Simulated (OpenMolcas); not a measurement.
# [NH2]− (SMILES [NH2-]): a chain of runs

We compute a series of 9 runs (HF/3-21G, CASSCF(8,6)/3-21G, CASPT2(8,6)/3-21G, CASPT2[IPEA 0](8,6)/3-21G, SC-NEVPT2(8,6)/3-21G, PC-NEVPT2(8,6)/3-21G, MC-PDFT[tPBE](8,6)/3-21G, MRCI(8,6)/3-21G, and more) of [NH2]−. 

Program for the calculation: OpenMolcas 26.06.

### Step 1. Starting point

[NH2]−: 3 atoms, total charge -1, spin state singlet. As SMILES, `[NH2-]`. The N1–H3 distance was set to 2.055 Å, away from the relaxed value. At this shape a bond of the SMILES string is far longer than usual.

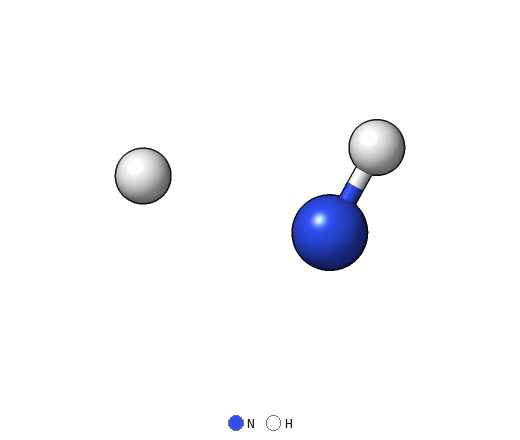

Viewed from a chosen angle; nitrogen blue, hydrogen white.

### Step 2. The energy at HF/3-21G (run 1)

File step1.inp:

```
* H2N Hartree-Fock
>>> EXPORT MOLCAS_PRINT=2
&gateway
baslib=$CurrDir
coord
3
bohr
N      2.17713268     0.36319591     1.25117633
H      1.76762903     2.26085889     1.22717681
H     -0.88382491    -1.13043417    -0.61359407
basis=3-21G
group=NoSym
&seward
&scf
charge=-1
prorbitals=1 1
```

The basis set 3-21G is read from a file made from the Basis Set Exchange's data (not shown).

Run with:

```
$ export MOLCAS_MEM=1860
$ pymolcas step1.inp > step1.log
```

The log of the run:

```text
--- Start Module: gateway ---
[...]
--- Stop Module: gateway /rc=_RC_ALL_IS_WELL_ ---
--- Start Module: seward ---
[...]
      Basis functions           13
--- Stop Module: seward /rc=_RC_ALL_IS_WELL_ ---
--- Start Module: scf ---
[...]
       Convergence after  15 Iterations
[...]
::    Total SCF energy                                -55.0270518123
[...]
      Total spin, S                                     0.0000000000
[...]
      Total electronic charge=   10.000000
      Total            charge=   -1.000000
[...]
      Dipole Moment (debye):
      Origin of the operator (angstrom)=    1.0365    0.2056    0.5992
                   X=  3.2374E+00               Y=  3.2613E+00               Z=  2.1530E+00           Total=  5.0747E+00
      Center of Charge (angstrom)
[...]
--- Stop Module: scf /rc=_RC_ALL_IS_WELL_ ---
[...]
```

It took 1.6 s on 1 thread of Arm Neoverse V1, shared host; peak memory 0.37 GiB.

### Step 3. The energy at CASSCF(8,6)/3-21G (run 2)

File step2.inp:

```
>>> EXPORT MOLCAS_PRINT=2
&GATEWAY
BasLib=$CurrDir
Coord
3
bohr
N      2.17713268     0.36319591     1.25117633
H      1.76762903     2.26085889     1.22717681
H     -0.88382491    -1.13043417    -0.61359407
Basis=3-21G
Group=NoSym
&SEWARD
&RASSCF
FileOrb=$CurrDir/step1.ScfOrb
Spin=1
Nactel=8 0 0
Inactive=1
Ras2=6
OrbListing=Nothing
OrbAppear=Compact
```

The basis set 3-21G is read from a file made from the Basis Set Exchange's data (not shown).

Run with:

```
$ export MOLCAS_MEM=1860
$ pymolcas step2.inp > step2.log
```

The log of the run:

```text
--- Start Module: gateway ---
[...]
--- Stop Module: gateway /rc=_RC_ALL_IS_WELL_ ---
--- Start Module: seward ---
[...]
      Basis functions           13
--- Stop Module: seward /rc=_RC_ALL_IS_WELL_ ---
--- Start Module: rasscf ---
[...]
      Number of active orbitals                  6
[...]
      Spin quantum number                      0.0
[...]
      Active orbitals                            6
[...]
      Number of CSFs                           105
[...]
      Number of root(s) required                 1
[...]
      Convergence after 11 iterations
[...]
      printout of CI-coefficients larger than  0.05 for root  1
      energy=     -55.099221
      conf/sym  111111     Coeff  Weight
             1  222200  -0.94497 0.89296
             3  222020   0.29424 0.08658
            52  202202   0.10362 0.01074
      Natural orbitals and occupation numbers for root  1
      sym 1:   1.994408   1.972312   1.995978   1.820165   0.187768   0.029368
      ************************************************************************************************************************
      *                                                    Final results                                                     *
[...]
::    RASSCF root number  1 Total energy:    -55.09922130
[...]
      Total electronic charge=   10.000000
      Total            charge=   -1.000000
[...]
      Dipole Moment (debye):
      Origin of the operator (angstrom)=    1.0365    0.2056    0.5992
                   X=  1.3648E+00               Y=  1.9410E+00               Z=  9.6851E-01           Total=  2.5628E+00
      Center of Charge (angstrom)
[...]
--- Stop Module: rasscf /rc=_RC_ALL_IS_WELL_ ---
[...]
```

Run time: 1.8 s. Hardware: 1 thread of Arm Neoverse V1, shared host; peak memory 0.37 GiB.

Runs 3 to 8 aren't shown in full; the table further down has their settings and results.

### Step 4. The energy at MRACPF(8,6)/3-21G (run 9)

File step9.input:

```
* H2N MR-ACPF

&GATEWAY
 BASLIB = $CurrDir
 COORD
 3
 bohr
 N      2.17713268     0.36319591     1.25117633
 H      1.76762903     2.26085889     1.22717681
 H     -0.88382491    -1.13043417    -0.61359407
 BASIS = 3-21G
 GROUP = NoSym

&SEWARD

&RASSCF
 FILEORB = $CurrDir/step2.RasOrb
 SPIN = 1
 NACTEL = 8 0 0
 INACTIVE = 1
 RAS2 = 6
 ORBLISTING = Nothing
 ORBAPPEAR = Compact

&MOTRA
 LUMORB
 FROZEN = 1

&GUGA
 ELECTRONS = 8
 SPIN = 1
 INACTIVE = 0
 ACTIVE = 6
 CIALL = 1

&MRCI
 ACPF
```

The basis set 3-21G is read from a file made from the Basis Set Exchange's data (not shown).

Run with:

```
$ export MOLCAS_MEM=1860
$ pymolcas step9.input > step9.log
```

The log of the run:

```text
--- Start Module: gateway ---
[...]
--- Stop Module: gateway /rc=_RC_ALL_IS_WELL_ ---
[...]
      Basis functions           13
[...]
      Number of active orbitals                  6
[...]
      Spin quantum number                      0.0
[...]
      Active orbitals                            6
[...]
      Number of CSFs                           105
[...]
      Number of root(s) required                 1
[...]
      Convergence after  4 iterations
[...]
      printout of CI-coefficients larger than  0.05 for root  1
      energy=     -55.099221
      conf/sym  111111     Coeff  Weight
             1  222200  -0.94497 0.89296
             3  222020   0.29424 0.08658
            52  202202   0.10362 0.01074
      Natural orbitals and occupation numbers for root  1
      sym 1:   1.994408   1.972312   1.995978   1.820165   0.187768   0.029368
      ************************************************************************************************************************
      *                                                    Final results                                                     *
[...]
::    RASSCF root number  1 Total energy:    -55.09922130
[...]
      Dipole Moment (debye):
      Origin of the operator (angstrom)=    1.0365    0.2056    0.5992
                   X=  1.3648E+00               Y=  1.9410E+00               Z=  9.6851E-01           Total=  2.5628E+00
      Center of Charge (angstrom)
[...]
      *** WARNING: Default frozen orbitals is overwritten by user input.
      *** Default values:   1
[...]
--- Start Module: guga ---
[...]
--- Stop Module: guga /rc=_RC_ALL_IS_WELL_ ---
--- Start Module: mrci ---
[...]
       USE THE DEFAULT ACPF G-VALUE GFAC=  0.25000000000000000
[...]
    MR ACPF CALCULATION.
[...]
            REFERENCE CI ENERGY:   -55.09922130
[...]
        ACPF CORRELATION ENERGY:    -0.06536036
                    ACPF ENERGY:   -55.16458166
[...]
      Total electronic charge=   10.000000
      Total            charge=   -1.000000
[...]
  ACPF State   1     Total energy:    -55.16458166
[...]
--- Stop Module: mrci /rc=_RC_ALL_IS_WELL_ ---
[...]
```

Run time: 2 s. Hardware: 1 thread of Arm Neoverse V1, shared host; peak memory 0.37 GiB.

### Step 5. All runs side by side

```tsv
run	level	active rule	inactive	energy (Eh)	wall time
1	HF/3-21G	–	–	-55.027052	1.6 s
2	CASSCF(8,6)/3-21G	full valence	1	-55.099221	1.8 s
3	CASPT2(8,6)/3-21G	full valence	1	-55.157196	1.7 s
4	CASPT2[IPEA 0](8,6)/3-21G	full valence	1	-55.157805	1.7 s
5	SC-NEVPT2(8,6)/3-21G	full valence	1	-55.153567	1.8 s
6	PC-NEVPT2(8,6)/3-21G	full valence	1	-55.154529	1.8 s
7	MC-PDFT[tPBE](8,6)/3-21G	full valence	1	-55.317201	1.9 s
8	MRCI(8,6)/3-21G	full valence	1	-55.163555	2 s
9	MRACPF(8,6)/3-21G	full valence	1	-55.164582	2 s
```

### Step 6. Summary of results

| quantity | value |
| --- | --- |
| run 9, MRACPF(8,6)/3-21G: total energy | -55.16458 Eh |

Below the HF energy at the same shape and in the same basis (3-21G): CASSCF(8,6) -72.2 mEh; CASPT2(8,6) -130.1 mEh; CASPT2[IPEA 0](8,6) -130.8 mEh; SC-NEVPT2(8,6) -126.5 mEh; PC-NEVPT2(8,6) -127.5 mEh; MRCI(8,6) -136.5 mEh. Active-space methods hold only the correlation inside their space unless a perturbation or CI step follows. All runs together took 16 s, the longest 2 s.
